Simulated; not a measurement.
# LuAuC6: a trial structure relaxed, part 2 of 3

The task: take a trial cell of LuAuC6 to zero force and stress.

DFT PBE, scalar-relativistic, plane waves, PAW. The steps go on from the part before.

### 3 A loose first relaxation

Input file input.yaml:

```yaml
crystal:
  lattice:
    - [5.30123707, 0.0, 0.0]
    - [0.0, 5.30123707, 0.0]
    - [0.0, 0.0, 5.30123707]
  atoms:
    - { symbol: Lu, position: [0.0, 0.0, 0.0] }
    - { symbol: C, position: [0.5, 0.0, 0.0] }
    - { symbol: C, position: [0.0, 0.5, 0.0] }
    - { symbol: C, position: [0.0, 0.0, 0.5] }
    - { symbol: C, position: [0.0, 0.5, 0.5] }
    - { symbol: C, position: [0.5, 0.0, 0.5] }
    - { symbol: C, position: [0.5, 0.5, 0.0] }
    - { symbol: Au, position: [0.5, 0.5, 0.5] }
basis:
  ecutwfc: 420
kpoints:
  mp_grid: { grid: [4, 4, 4] }
hamiltonian:
  xc: pbe
scf:
  occupations: { method: gaussian, width: 0.1 }
  lower_state_search: "off"
output:
  forces: true
  stress: true
  eigenvalues: true
relax:
  adjacent_minimum: "off"
  f_tol: 0.04
  max_steps: 70
  cell: { stress_tol: 0.4 }
```

Run with:

```bash
$ dft run input.yaml --threads 1 --pin off --max-ram 2048MiB --backend cpu --events-out ev --progress --plain --runs-dir out
```

The program printed:

```text
Warning: RAYON_NUM_THREADS=1 ignored (pool sized by the plan → 1); use --threads N
Engine: dft, aarch64-unknown-linux-gnu
Pseudopotentials: kind: paw
Pseudopotential: Lu, paw, valence charge 25, recommended cutoff 420 eV (normal), Lu.paw
Pseudopotential: C, paw, valence charge 4, recommended cutoff 420 eV (normal), C.paw
Pseudopotential: Au, paw, valence charge 19, recommended cutoff 420 eV (normal), Au.paw
Functional definition: PBE
  parameter kappa = 0.804
  parameter beta = 0.06672455060314922
  exchange = pbe_x(kappa = kappa, mu = beta*pi^2/3)
  correlation = pbe_c(beta = beta)
Crystal: 8 atoms, lattice volume = 148.981 Å³
Basis set: ecut = 420 eV, 2945 PW (Γ), exchange–correlation on 72×72×72 points (8 copies of the dense FFT grid, shifted against one another)
Bands: 42, of which v1, the nominal top of the filled ones, is band 34 counted from 1 (33 counted from 0)
Symmetry: 48 space group operations
Space group: Pm-3m (ITA 221), of the structure as read, at distance tolerance 5.3e-5 Å
k-points: 10 of 64
Non-local potential: Lu, projectors of the file, l = 0: 3, l = 1: 2, l = 2: 2, l = 3: 3
Non-local potential: C, projectors of the file, l = 0: 2, l = 1: 2, l = 2: 1
Non-local potential: Au, projectors of the file, l = 0: 3, l = 1: 2, l = 2: 2, l = 3: 1
PAW form: soft (Blöchl's): semilocal exchange-correlation on the pseudo side does not see the compensation charge
PAW one-centre angular grid: Lu, 590 points (default); XC on 64 Gauss nodes
PAW one-centre angular grid: C, 110 points (default); XC on 64 Gauss nodes
PAW one-centre angular grid: Au, 590 points (default); XC on 64 Gauss nodes
Initial density: superposition of atomic densities (neutral atoms: chi_scale 0, normalization atom), corrected by the library's trained network
Initial wavefunctions: pseudopotential atomic-orbital guess
Functional: x = pbe(κ = 0.804, μ = 0.2195149727645171), c = pbe(β = 0.06672455060314922)
SCF iter   1: F=—  HF=-29358.375985 eV  |F-HF|=—  |Δ(HF+E_count)|=         —  Δρ=8.46e-3  dr2=1.00e-1  ethr=1.77e-3  ⟨swp⟩=6.0  Hψ=1645  notcnv=0
preconditioner: auto → Kerker (q_TF=auto, 2.394 Å⁻¹)  [metal: Δε(μ)=0.088 eV  Ē_g=5.648 eV  σ=0.100 eV  W_gap=0.44  n_scr=32 (ndim 8)  ℏωp=21.9 eV  f_vac=0.000  D(μ)=11.54/eV (n_scr^D=122)]
SCF iter   2: F=—  HF=-29358.366971 eV  |F-HF|=—  |Δ(HF+E_count)|=   9.01e-3  Δρ=3.41e-3  dr2=1.35e-2  ethr=1.47e-4  ⟨swp⟩=1.9  Hψ=743  notcnv=0  defer=3
SCF iter   3: F=—  HF=-29358.366764 eV  |F-HF|=—  |Δ(HF+E_count)|=   2.07e-4  Δρ=1.10e-3  dr2=2.21e-3  ethr=1.98e-5  ⟨swp⟩=2.3  Hψ=646  notcnv=0  defer=4
SCF iter   4: F=—  HF=-29358.365538 eV  |F-HF|=—  |Δ(HF+E_count)|=   1.23e-3  Δρ=7.27e-4  dr2=9.74e-4  ethr=3.24e-6  ⟨swp⟩=2.2  Hψ=667  notcnv=0  defer=3
SCF iter   5: F=—  HF=-29358.365565 eV  |F-HF|=—  |Δ(HF+E_count)|=   2.65e-5  Δρ=1.65e-4  dr2=8.61e-5  ethr=1.43e-6  ⟨swp⟩=2.2  Hψ=812  notcnv=0  defer=3
SCF iter   6: F=—  HF=-29358.365805 eV  |F-HF|=—  |Δ(HF+E_count)|=   2.40e-4  Δρ=6.69e-5  dr2=1.10e-5  ethr=1.27e-7  ⟨swp⟩=2.4  Hψ=676  notcnv=0  defer=3
SCF iter   7: F=—  HF=-29358.365807 eV  |F-HF|=—  |Δ(HF+E_count)|=   1.38e-6  Δρ=1.70e-5  dr2=5.16e-7  ethr=1.62e-8  ⟨swp⟩=2.0  Hψ=584  notcnv=0  defer=3
SCF iter   8: F=-29358.365806 eV  HF=-29358.365806 eV  |F-HF|=1.15e-8  |Δ(HF+E_count)|=   2.36e-7  Δρ=4.97e-6  dr2=6.17e-8  ethr=1.47e-10  ⟨swp⟩=10.6  Hψ=2424  notcnv=0
SCF 1 converged in 8 iterations: F = -29358.365806 eV  dr2 = 6.17e-8
relax step   1: F+E_penalty+E_count = -29358.36580629 eV  Δ(F+E_penalty+E_count) = +0.000e0 eV  max|allowed force component| = 5.870e-29 eV/Å  Δτ_max = 0.0000 Å  P = -24.887 GPa  Ω = 148.981 Å³  (8 SCF iters, dr2 threshold 1.00e-7 eV, accepted)
Crystal: 8 atoms, lattice volume = 128.238 Å³
Basis set: ecut = 420 eV, 2517 PW (Γ), exchange–correlation on 72×72×72 points (8 copies of the dense FFT grid, shifted against one another)
Initial density: handed on by an earlier stage of this run
Initial wavefunctions: those handed on with the density
SCF iter   1: F=—  HF=-29362.305401 eV  |F-HF|=—  |Δ(HF+E_count)|=         —  Δρ=3.80e-2  dr2=5.61e0  ethr=3.10e-3  ⟨swp⟩=11.1  Hψ=2107  notcnv=0
preconditioner: auto → Kerker (q_TF=auto, 2.455 Å⁻¹)  [metal: Δε(μ)=0.053 eV  Ē_g=6.137 eV  σ=0.100 eV  W_gap=0.29  n_scr=26 (ndim 8)  ℏωp=23.6 eV  f_vac=0.000  D(μ)=10.33/eV (n_scr^D=122)]
SCF iter   2: F=—  HF=-29361.858263 eV  |F-HF|=—  |Δ(HF+E_count)|=   4.47e-1  Δρ=1.63e-2  dr2=1.19e0  ethr=3.10e-3  ⟨swp⟩=1.7  Hψ=520  notcnv=0  defer=4
SCF iter   3: F=—  HF=-29361.714304 eV  |F-HF|=—  |Δ(HF+E_count)|=   1.44e-1  Δρ=5.38e-3  dr2=9.89e-2  ethr=1.75e-3  ⟨swp⟩=2.9  Hψ=607  notcnv=0  defer=15
SCF iter   4: F=—  HF=-29361.703560 eV  |F-HF|=—  |Δ(HF+E_count)|=   1.07e-2  Δρ=4.54e-3  dr2=3.02e-2  ethr=1.46e-4  ⟨swp⟩=2.7  Hψ=879  notcnv=0  defer=19
SCF iter   5: F=—  HF=-29361.684907 eV  |F-HF|=—  |Δ(HF+E_count)|=   1.87e-2  Δρ=1.45e-3  dr2=2.13e-3  ethr=4.45e-5  ⟨swp⟩=2.0  Hψ=718  notcnv=0  defer=19
SCF iter   6: F=—  HF=-29361.684876 eV  |F-HF|=—  |Δ(HF+E_count)|=   3.03e-5  Δρ=3.88e-4  dr2=4.55e-4  ethr=3.13e-6  ⟨swp⟩=2.1  Hψ=768  notcnv=0  defer=19
SCF iter   7: F=—  HF=-29361.684972 eV  |F-HF|=—  |Δ(HF+E_count)|=   9.52e-5  Δρ=1.16e-4  dr2=2.23e-5  ethr=6.69e-7  ⟨swp⟩=2.0  Hψ=627  notcnv=0  defer=19
SCF iter   8: F=—  HF=-29361.684971 eV  |F-HF|=—  |Δ(HF+E_count)|=   8.49e-7  Δρ=3.02e-5  dr2=1.31e-6  ethr=3.29e-8  ⟨swp⟩=2.1  Hψ=700  notcnv=0  defer=19
SCF iter   9: F=-29361.684971 eV  HF=-29361.684971 eV  |F-HF|=4.60e-8  |Δ(HF+E_count)|=   6.30e-7  Δρ=8.08e-6  dr2=7.25e-8  ethr=1.18e-9  ⟨swp⟩=12.0  Hψ=2366  notcnv=0
SCF 2 converged in 9 iterations: F = -29361.684971 eV  dr2 = 7.25e-8
relax step   2: F+E_penalty+E_count = -29361.68497139 eV  Δ(F+E_penalty+E_count) = -3.319e0 eV  max|allowed force component| = 1.881e-28 eV/Å  Δτ_max = 0.0000 Å  P = -25.734 GPa  Ω = 128.238 Å³  energy of the carried Pulay correction = +2.536e-2 eV  (9 SCF iters, dr2 threshold 8.00e-7 eV, accepted)
Crystal: 8 atoms, lattice volume = 109.515 Å³
Basis set: ecut = 420 eV, 2103 PW (Γ), exchange–correlation on 72×72×72 points (8 copies of the dense FFT grid, shifted against one another)
SCF iter   1: F=—  HF=-29365.269159 eV  |F-HF|=—  |Δ(HF+E_count)|=         —  Δρ=4.27e-2  dr2=5.60e0  ethr=3.10e-3  ⟨swp⟩=10.6  Hψ=1828  notcnv=0
preconditioner: auto → Kerker (q_TF=auto, 2.520 Å⁻¹)  [metal: Δε(μ)=0.051 eV  Ē_g=8.860 eV  σ=0.100 eV  W_gap=0.28  n_scr=26 (ndim 8)  ℏωp=27.0 eV  f_vac=0.000  D(μ)=8.31/eV (n_scr^D=80)]
SCF iter   2: F=—  HF=-29364.837901 eV  |F-HF|=—  |Δ(HF+E_count)|=   4.31e-1  Δρ=2.18e-2  dr2=1.60e0  ethr=3.10e-3  ⟨swp⟩=1.5  Hψ=507  notcnv=0  defer=4
SCF iter   3: F=—  HF=-29364.641528 eV  |F-HF|=—  |Δ(HF+E_count)|=   1.96e-1  Δρ=6.68e-3  dr2=1.31e-1  ethr=2.35e-3  ⟨swp⟩=2.0  Hψ=634  notcnv=0  defer=8
SCF iter   4: F=—  HF=-29364.610389 eV  |F-HF|=—  |Δ(HF+E_count)|=   3.11e-2  Δρ=4.75e-3  dr2=3.98e-2  ethr=1.93e-4  ⟨swp⟩=2.1  Hψ=854  notcnv=0  defer=20
SCF iter   5: F=—  HF=-29364.598473 eV  |F-HF|=—  |Δ(HF+E_count)|=   1.19e-2  Δρ=1.62e-3  dr2=2.94e-3  ethr=5.85e-5  ⟨swp⟩=2.0  Hψ=591  notcnv=0  defer=20
SCF iter   6: F=—  HF=-29364.597671 eV  |F-HF|=—  |Δ(HF+E_count)|=   8.01e-4  Δρ=3.87e-4  dr2=1.88e-4  ethr=4.32e-6  ⟨swp⟩=2.0  Hψ=632  notcnv=0  defer=20
SCF iter   7: F=—  HF=-29364.597634 eV  |F-HF|=—  |Δ(HF+E_count)|=   3.75e-5  Δρ=1.51e-4  dr2=4.92e-5  ethr=2.77e-7  ⟨swp⟩=2.0  Hψ=657  notcnv=0  defer=19
SCF iter   8: F=—  HF=-29364.597627 eV  |F-HF|=—  |Δ(HF+E_count)|=   6.63e-6  Δρ=2.24e-5  dr2=6.07e-7  ethr=1.18e-9  ⟨swp⟩=8.4  Hψ=2224  notcnv=0
SCF iter   9: F=—  HF=-29364.597628 eV  |F-HF|=—  |Δ(HF+E_count)|=   1.13e-6  Δρ=9.87e-6  dr2=1.06e-7  ethr=8.92e-10  ⟨swp⟩=5.6  Hψ=1626  notcnv=0
SCF iter  10: F=-29364.597628 eV  HF=-29364.597628 eV  |F-HF|=5.76e-9  |Δ(HF+E_count)|=   2.66e-9  Δρ=2.86e-6  dr2=1.64e-8  ethr=1.56e-10  ⟨swp⟩=4.7  Hψ=1441  notcnv=0
SCF 3 converged in 10 iterations: F = -29364.597628 eV  dr2 = 1.64e-8
relax step   3: F+E_penalty+E_count = -29364.59762840 eV  Δ(F+E_penalty+E_count) = -2.913e0 eV  max|allowed force component| = 1.346e-28 eV/Å  Δτ_max = 0.0000 Å  P = -22.733 GPa  Ω = 109.515 Å³  energy of the carried Pulay correction = +5.176e-2 eV  (10 SCF iters, dr2 threshold 8.00e-7 eV, accepted)
[... 13 lines left out ...]
relax step   4: F+E_penalty+E_count = -29366.54097348 eV  Δ(F+E_penalty+E_count) = -1.943e0 eV  max|allowed force component| = 3.358e-29 eV/Å  Δτ_max = 0.0000 Å  P = -11.719 GPa  Ω = 92.709 Å³  energy of the carried Pulay correction = +7.895e-2 eV  (9 SCF iters, dr2 threshold 8.00e-7 eV, accepted)
[... 14 lines left out ...]
relax step   5: F+E_penalty+E_count = -29366.73603731 eV  Δ(F+E_penalty+E_count) = -1.951e-1 eV  max|allowed force component| = 1.118e-29 eV/Å  Δτ_max = 0.0000 Å  P = +10.630 GPa  Ω = 79.762 Å³  energy of the carried Pulay correction = +1.026e-1 eV  (9 SCF iters, dr2 threshold 8.00e-7 eV, accepted)
[... 14 lines left out ...]
relax step   6: F+E_penalty+E_count = -29366.87769223 eV  Δ(F+E_penalty+E_count) = -1.417e-1 eV  max|allowed force component| = 3.920e-29 eV/Å  Δτ_max = 0.0000 Å  P = -0.523 GPa  Ω = 84.875 Å³  energy of the carried Pulay correction = +9.293e-2 eV  (9 SCF iters, dr2 threshold 8.00e-7 eV, accepted)
[... 10 lines left out ...]
relax step   7: F+E_penalty+E_count = -29366.87866793 eV  Δ(F+E_penalty+E_count) = -9.757e-4 eV  max|allowed force component| = 4.418e-29 eV/Å  Δτ_max = 0.0000 Å  P = -0.009 GPa  Ω = 84.597 Å³  energy of the carried Pulay correction = +9.344e-2 eV  (6 SCF iters, dr2 threshold 6.83e-7 eV, accepted)
Basis set: ecut = 420 eV, 1647 PW (Γ), exchange–correlation on 60×60×60 points (8 copies of the dense FFT grid, shifted against one another)
Initial wavefunctions: pseudopotential atomic-orbital guess (no wavefunctions were taken with the density)
iter 1 solved again at ethr=9.51e-8 eV; its pass at ethr=3.10e-3 eV (dr2=6.47e-5 eV) is discarded
SCF iter   1: F=—  HF=-29366.856433 eV  |F-HF|=—  |Δ(HF+E_count)|=         —  Δρ=6.83e-4  dr2=5.61e-5  ethr=9.51e-8  ⟨swp⟩=4.0  Hψ=3462  notcnv=0
preconditioner: auto → Kerker (q_TF=auto, 2.631 Å⁻¹)  [metal: Δε(μ)=0.024 eV  Ē_g=9.788 eV  σ=0.100 eV  W_gap=0.13  n_scr=26 (ndim 8)  ℏωp=30.7 eV  f_vac=0.000  D(μ)=3.41/eV (n_scr^D=26)]
SCF iter   2: F=—  HF=-29366.856652 eV  |F-HF|=—  |Δ(HF+E_count)|=   2.19e-4  Δρ=3.82e-4  dr2=2.18e-5  ethr=8.24e-8  ⟨swp⟩=2.9  Hψ=786  notcnv=0
SCF iter   3: F=—  HF=-29366.856684 eV  |F-HF|=—  |Δ(HF+E_count)|=   3.13e-5  Δρ=1.75e-4  dr2=5.60e-6  ethr=3.20e-8  ⟨swp⟩=3.0  Hψ=756  notcnv=0
SCF iter   4: F=—  HF=-29366.856692 eV  |F-HF|=—  |Δ(HF+E_count)|=   8.67e-6  Δρ=3.85e-5  dr2=5.81e-7  ethr=8.24e-9  ⟨swp⟩=3.0  Hψ=875  notcnv=0
SCF iter   5: F=—  HF=-29366.856692 eV  |F-HF|=—  |Δ(HF+E_count)|=   2.07e-7  Δρ=7.92e-6  dr2=2.62e-8  ethr=8.55e-10  ⟨swp⟩=2.6  Hψ=735  notcnv=0
SCF iter   6: F=—  HF=-29366.856692 eV  |F-HF|=—  |Δ(HF+E_count)|=   4.34e-8  Δρ=4.39e-6  dr2=5.25e-9  ethr=7.53e-12  ⟨swp⟩=8.6  Hψ=2460  notcnv=0
SCF iter   7: F=-29366.856692 eV  HF=-29366.856692 eV  |F-HF|=1.19e-9  |Δ(HF+E_count)|=   3.92e-9  Δρ=1.11e-6  dr2=1.37e-9  ethr=7.53e-12  ⟨swp⟩=4.8  Hψ=1566  notcnv=0
SCF 8 converged in 7 iterations: F = -29366.856692 eV  dr2 = 1.37e-9
relax step   8: F+E_penalty+E_count = -29366.85669246 eV  Δ(F+E_penalty+E_count) = +2.198e-2 eV  max|allowed force component| = 6.587e-29 eV/Å  Δτ_max = 0.0000 Å  P = -0.237 GPa  Ω = 84.597 Å³  stress off target by 2.37e-1 GPa  SCF on the basis re-selected at this cell (its energy is not comparable with the rows above)  (7 SCF iters)
basis re-selected at this cell: Δ(F+E_penalty+E_count) = +2.198e-2 eV, ΔP = -0.228 GPa vs the last step (what re-selecting the basis moved, of the pressure what is left beyond the Pulay correction that the steps carried, after the strain that the cell walked since its last selection, with what the two solves' SCF thresholds leave and, on support functions, any second-order correction that the steps lacked; it is no measure of the basis error at this ecutwfc). The dense FFT grid was sized anew with the basis: this SCF ran on 30×30×30 points, the steps before it on 36×36×36, so part of this shift can come from that change (see relax.cell in the input reference). This SCF's stress stands 2.37e-1 GPa from its target on what of the cell is left free (relax.cell.stress_tol is 4.00e-1 GPa) and its largest allowed force component is 6.59e-29 eV/Å (relax.f_tol is 4.00e-2 eV/Å): within both
SCF converged after 7 iterations
Free energy (F): -29366.856692 eV
Harris-Foulkes:  -29366.856692 eV  (|F-HF|=1.19e-9)
Internal energy: -29366.839628 eV  (E = F + TS)
E sigma→0 (E₀):  -29366.848160 eV
Entropy (-TS):   -0.017064 eV (-2.133 meV/atom)
Fermi energy:    13.309462 eV
--- Per-component energies (eV) ---
  E_band       = -172.403151
  E_kinetic    = 1513.501389
  E_local      = -9415.335234  (includes V_loc(G=0)·N_el)
  E_nonlocal   = 806.075601
  E_hartree    = 3919.044129
  E_xc         = -727.777463
  E_vxc        = -882.071168  (∫ρ·V_xc dr)
  E_paw        = -17662.875814  (= ΣΔE_a)
  E_vpaw       = -32.661500  (= ΣTr[D̂ρ^β])
  E_aug_tail   = 0.001585  (compensation charges beyond the density's cutoff)
  E_ewald      = -7799.473821
  E_smearing   = -0.017064  (= −TS)
  E_closure    = -0.000000  (closes the sum)
  Σ components = -29366.856692   (vs F -29366.856692, Δ=0.00e0)
--- Forces (eV/Å), atoms counted from 1 ---
  atom   1  Lu    -0.00000000     0.00000000     0.00000000
  atom   2  C      0.00000000    -0.00000000    -0.00000000
  atom   3  C      0.00000000     0.00000000     0.00000000
  atom   4  C      0.00000000     0.00000000    -0.00000000
  atom   5  C     -0.00000000     0.00000000    -0.00000000
  atom   6  C      0.00000000     0.00000000    -0.00000000
  atom   7  C     -0.00000000     0.00000000    -0.00000000
  atom   8  Au    -0.00000000     0.00000000     0.00000000
  max |Σ_I F_I| component: 7.89e-29 eV/Å
--- Stress (GPa, compression-positive) ---
       -0.236559       0.000000      -0.000000
        0.000000      -0.236559      -0.000000
       -0.000000      -0.000000      -0.236559
  P = ⅓ Tr σ = -0.2366 GPa (-2.366 kbar)
--- Band table (eV; the first three rows and the last of 10) ---
  k-point 0: bands = ["-93.1379", "-44.5356", "-44.5356", "-44.5356", "-41.0384", "-11.9704", "-11.9704", "-11.9704", "-1.1564", "1.7737", "1.7737", "5.7325", "5.7325", "7.2961", "7.8506", "7.8506", "7.8506", "8.5799", "8.5799", "8.5799", "9.3595", "9.3595", "9.3595", "9.7289", "9.7289", "9.7289", "9.8982", "10.4465", "10.4465", "10.4465", "11.7549", "11.7549", "12.8666", "12.8666", "12.8666", "14.9097", "14.9097", "14.9097", "17.0310", "17.0310", "17.0310", "19.0588"]
  k-point 1: bands = ["-93.1379", "-44.5356", "-44.5355", "-44.5355", "-41.0384", "-12.0037", "-11.9676", "-11.9676", "-0.6929", "1.5554", "2.0956", "4.7150", "5.8760", "6.3390", "7.5413", "7.5413", "8.4109", "8.4109", "8.5922", "8.6433", "9.6943", "9.6943", "9.7131", "9.7523", "9.7523", "9.7605", "9.9025", "10.6480", "10.6480", "10.7808", "10.8742", "12.5708", "12.6978", "12.6978", "13.3025", "14.4830", "14.5782", "14.5782", "17.0000", "18.1754", "18.1754", "18.1961"]
  k-point 2: bands = ["-93.1379", "-44.5356", "-44.5355", "-44.5355", "-41.0383", "-12.0366", "-11.9649", "-11.9649", "0.4283", "0.5266", "2.7467", "3.5804", "6.3745", "6.9203", "6.9747", "7.3122", "7.3122", "8.2849", "8.2849", "8.6045", "9.7179", "9.7179", "9.8014", "9.8351", "9.8351", "9.9068", "10.0358", "10.1893", "11.0571", "11.1073", "11.1073", "12.4198", "12.4198", "14.3686", "14.3686", "14.5004", "14.9747", "15.0300", "15.4387", "15.7301", "16.9683", "19.0161"]
  k-point 9: bands = ["-93.1379", "-44.5355", "-44.5355", "-44.5355", "-41.0380", "-12.0201", "-12.0201", "-12.0201", "2.6915", "2.6915", "2.6915", "3.4501", "3.4501", "3.4501", "6.4186", "6.5785", "6.5785", "8.8601", "8.8601", "8.8601", "9.3279", "9.8648", "9.8648", "9.8648", "9.9137", "9.9823", "9.9823", "9.9823", "10.8930", "10.8930", "14.0690", "14.0690", "14.0690", "14.2203", "14.2203", "14.2203", "14.2548", "14.2548", "14.2548", "16.5549", "16.5549", "16.5549"]
--- Relaxed structure (7 steps of the walk, 7 accepted, 1 SCFs on fresh bases) ---
  F+E_penalty+E_count = -29366.85669246 eV   max|allowed force component| = 6.587e-29 eV/Å   (the final SCF, on the basis selected at the relaxed cell)
  cell:  # Å, volume = 84.5971 Å³
    - [4.3898723272740146, -7.330570850823918e-33, 3.8679093049776984e-33]
    - [8.867302452282892e-34, 4.389872327274015, -7.7037197775489426e-34]
    - [-7.54322561551667e-34, -7.7037197775489426e-34, 4.3898723272740146]
  atoms:
    - { symbol: Lu, position: [1.1175677398860331e-36, -1.8034823307589169e-37, 8.869585207823769e-39] }
    - { symbol: C, position: [0.49999999999999994, 4.346096763856628e-37, 8.869585260043762e-39] }
    - { symbol: C, position: [2.347483558305145e-36, 0.5, 1.980874035531865e-37] }
    - { symbol: C, position: [1.4960033758559622e-36, -2.276526878104262e-37, 0.49999999999999994] }
    - { symbol: C, position: [-2.075482944982196e-36, 0.5, 0.49999999999999994] }
    - { symbol: C, position: [0.49999999999999994, 7.420886311291962e-37, 0.49999999999999994] }
    - { symbol: C, position: [0.49999999999999994, 0.5, 8.869585253115956e-39] }
    - { symbol: Au, position: [0.49999999999999994, 0.5, 0.49999999999999994] }
```

It took 44 s on 1 thread of Arm Neoverse V1, shared host; peak memory 0.42 GiB.

Relaxation path:

```
step  energy from step 1 (eV/cell)  largest force component (eV/Å)  pressure (GPa)  volume (Å³)
   1                        0.0000                          0.0000          -24.89       148.98
   2                       -3.3192                          0.0000          -25.73       128.24
   3                       -6.2318                          0.0000          -22.73       109.51
   4                       -8.1752                          0.0000          -11.72        92.71
   5                       -8.3702                          0.0000           10.63        79.76
   6                       -8.5119                          0.0000           -0.52        84.88
   7                       -8.5129                          0.0000           -0.01        84.60
   8                       -8.4909                          0.0000           -0.24        84.60
```

Step 1 is the start. Step 8 repeats the geometry before it on a plane-wave basis chosen anew for that cell, so its energy need not be comparable with the rows above.

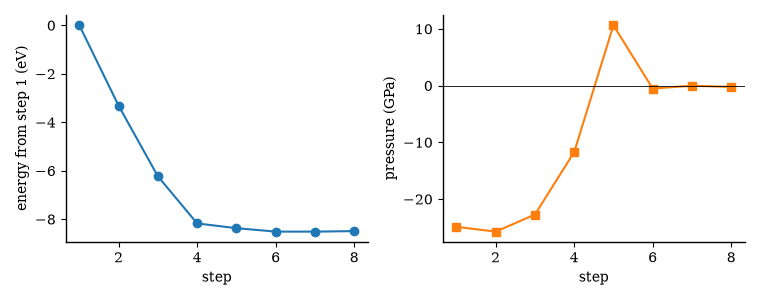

Energy and pressure along the relaxation.

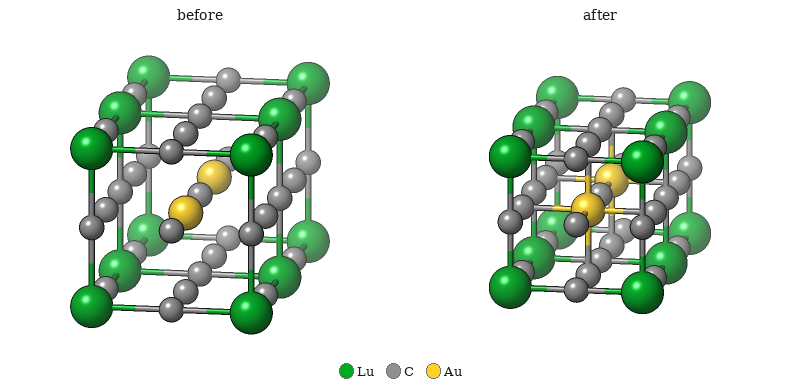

The structure before (left) and after (right) the relaxation, drawn at the same scale.

|  | before | after | change |
| --- | --- | --- | --- |
| a (Å) | 5.301 | 4.390 | -17.2 % |
| b (Å) | 5.301 | 4.390 | -17.2 % |
| c (Å) | 5.301 | 4.390 | -17.2 % |
| volume (Å³/atom) | 18.62 | 10.57 | -43.2 % |
| shortest distance (Å) | 2.651 | 2.195 | -17.2 % |
| space group (0.01 Å) | Pm-3m | Pm-3m | same |

The run keeps the 48 symmetry operations of the start, so it could not have lowered the symmetry.

(Part 2 of 3 ends here.)
